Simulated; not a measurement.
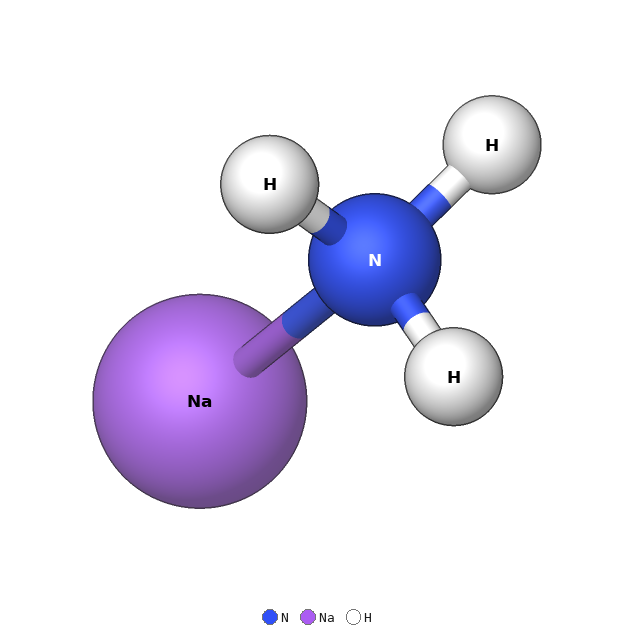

State: charge +1, singlet. Computed geometry: PBE0-D4/def2-TZVP optimisation. No frequency run is at hand to confirm it as a minimum. Properties computed with RKS PBE0-D4/def2-TZVPP.

Predict the main results.

The species is H₃NNa⁺ (`[NH3+][Na]`).
- HOMO energy (Kohn–Sham orbital): −14.08 eV
- LUMO energy (Kohn–Sham orbital): −5.51 eV
- HOMO–LUMO gap: 8.58 eV

Time and hardware: the PBE0-D4/def2-TZVPP run behind this (5 atoms in its input) took 0.6 s (wall time) on 2 threads of Intel Xeon Platinum 8488C. The host was shared, so the time is rough. The program was a development build.
